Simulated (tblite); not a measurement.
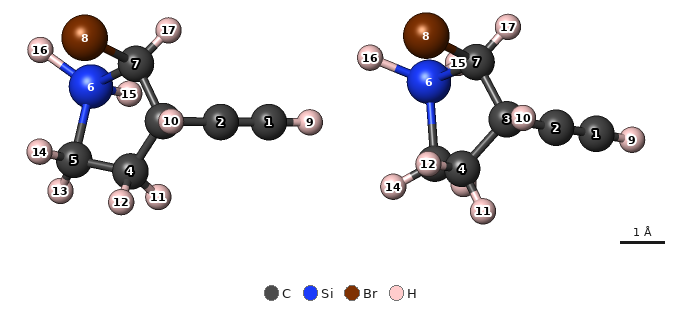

Two geometries of C$_{6}$H$_{9}$BrSi, drawn at one scale. One is the start of a relaxation, the other its converged end. A ball-and-stick model, seen face on.

Computed with GFN2-xTB geometry optimisation, gas phase (tblite 0.8.0). 

Which of the two is the end point?

Answer. The right one is the relaxed one. The largest move after the best rigid fit is that of H13, 1.49 Å. Largest moves by element: H 1.49 Å, C 0.60 Å, Br 0.17 Å, Si 0.13 Å. Some distances before and after: C3–C4 1.454 → 1.534 Å, C4–C5 1.464 → 1.532 Å, C4–H12 1.141 → 1.092 Å, C7–Br8 1.924 → 1.972 Å. Bond angles that change, for instance: C3–C4–C5 116.8° → 108.4°, Si6–C5–H14 105.7° → 114.1°, C4–C5–H13 116.2° → 109.5°. Among other motions, torsion angles change about C4–C5 by about 70°, C3–C4 by about 55°, C5–Si6 by about 55°. The energy falls by 0.723 eV in 134 geometry steps.

Timing: the GFN2-xTB geometry optimisation behind this (17 atoms in its input) needed 2.7 s on one thread of Intel Xeon at 2.7 GHz, with a peak memory of 0.18 GiB. The host was shared, so the time is rough.
